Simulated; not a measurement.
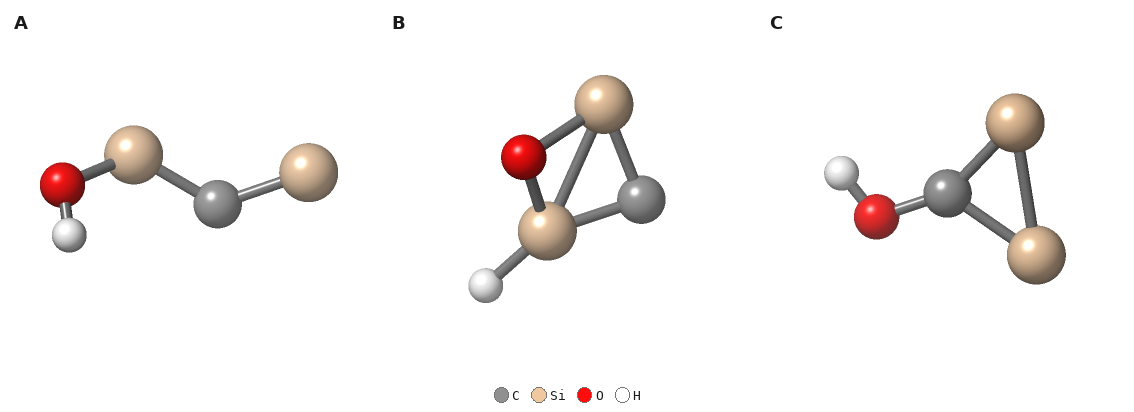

3 stationary structures of one formula. Charge 0, doublet. Geometries: PBE0-D4/def2-TZVP. Electronic energies: UHF-CCSD(T) (frozen core)/def2-TZVPP, without zero-point energy. No frequency run is at hand to confirm each as a minimum.

**Which is lowest in energy, and by how much?**

A is lowest (C1); B lies 7.8 kcal/mol above it (C1), C lies 13.9 kcal/mol above it (Cs).

The determinant isn't a pure spin state (⟨S²⟩ up to 0.89).

Cost: 3 timed runs behind this (CCSD(T)/def2-TZVPP; inputs of 5 atoms) took 30 to 36 s of wall time each, on 2 threads of Intel Xeon 6975P-C. The hosts were shared with other jobs. The program was a development build.
